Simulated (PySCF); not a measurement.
## Electronic structure of C5H9ClSSi (SMILES C=C/C=C(\C)S[SiH2]Cl) in real space

Input file:

```
{"job": {"kind": "nmr", "xc": "PBE0", "basis": "pcSseg-1"}, "charge": 0, "multiplicity": 1}
C      3.094742    -0.864529     1.162998
C      2.120019    -0.198840     0.549748
C      0.838026    -0.789799     0.252409
C     -0.195500    -0.178102    -0.333153
C     -0.253066     1.231296    -0.818109
S     -1.680307    -1.141726    -0.607735
Si    -3.113163    -0.076579     0.586804
Cl    -2.287376     0.458123     2.344071
H      2.971801    -1.891311     1.465154
H      4.043529    -0.407616     1.385477
H      2.274029     0.832525     0.265710
H      0.720533    -1.824445     0.545005
H     -0.837169     1.284738    -1.735014
H     -0.731243     1.868565    -0.071368
H      0.742856     1.618887    -1.015742
H     -4.177874    -1.042910     0.766608
H     -3.536835     1.133751    -0.103312
```

Command:

```sh
OMP_NUM_THREADS=1 python probes_run.py task.json out
```

Geometry: GFN2-xTB.

All numbers below come from PBE0/pcSseg-1, SCF density, gas phase, non-relativistic (PySCF).

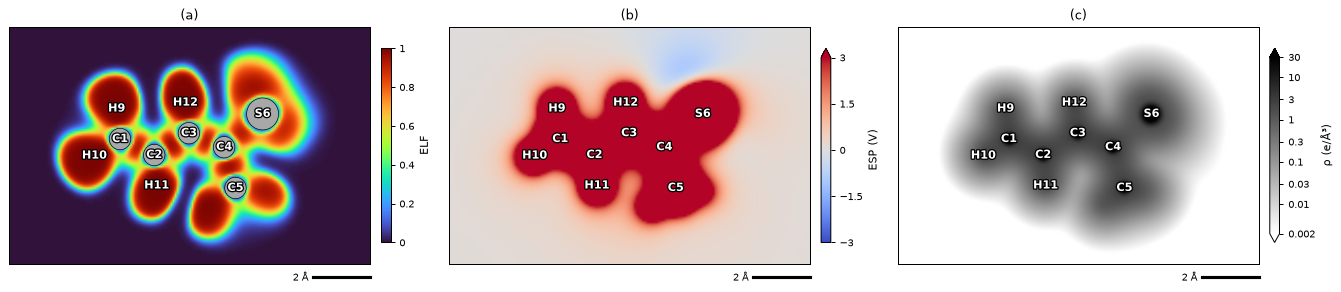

Figure 1. (a) electron localisation function; (b) electrostatic potential; (c) total electron density on the plane of atoms H9, C1 and H10. Grey discs cover the atomic cores in the ELF map.

> What do the fields say about this system?

The section cuts through C, S and H sites. C–C (1.33 Å): ρ is about 2.3 e/Å³ halfway; the ELF peaks at about 0.95 between the atoms: a multiple bond. C–S (1.79 Å): the density is about 1.3 e/Å³ at the midpoint; the ELF peaks at about 0.90 between the atoms; localised, covalent bonding. C–H (1.08 Å): ρ at the midpoint is about 2 e/Å³; the ELF climbs to about 1 towards the hydrogen, as it does in any bond to H (a covalent bond by its length). C–C (1.44 Å): ρ at the midpoint is about 1.9 e/Å³; the ELF peaks at about 0.95 between the atoms; a covalent bond. C–C (1.49 Å): ρ is about 1.7 e/Å³ halfway; the ELF peaks at about 0.95 between the atoms; a shared electron pair. The ELF also peaks beside S6, away from the bonds: lone-pair regions. In this plane, outside the dense part of the molecule, the potential is most negative (−0.9 V) near S6.

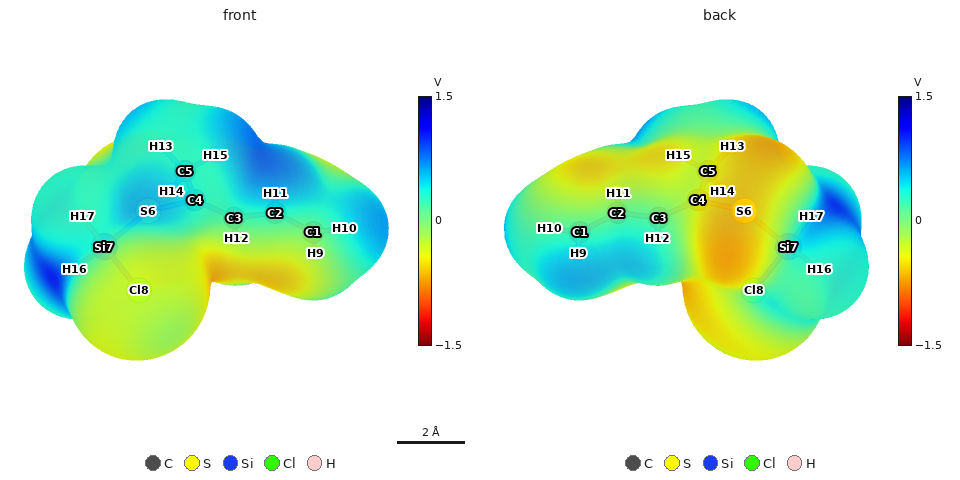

Figure 2. The electrostatic potential painted on the density surface at 0.001 e/bohr³, seen from the front and from behind; red is negative and blue positive.

> Which sites attract a positive test charge, and which a negative one?

A positive charge is drawn to the negative regions and a negative charge to the positive ones. The most negative region (about −0.7 V) lies over C3, S6 and Cl8, the most positive (about +1.0 V) over Si7.

> How polar is the molecule by this calculation?

Its dipole moment is 1.16 D.

Timing: the PBE0/pcSseg-1 NMR shielding run behind this (17 atoms in its input) took 85 s on one thread of Arm Neoverse N1, with a peak memory of 0.91 GiB. The host was shared with other jobs, which can slow a run.
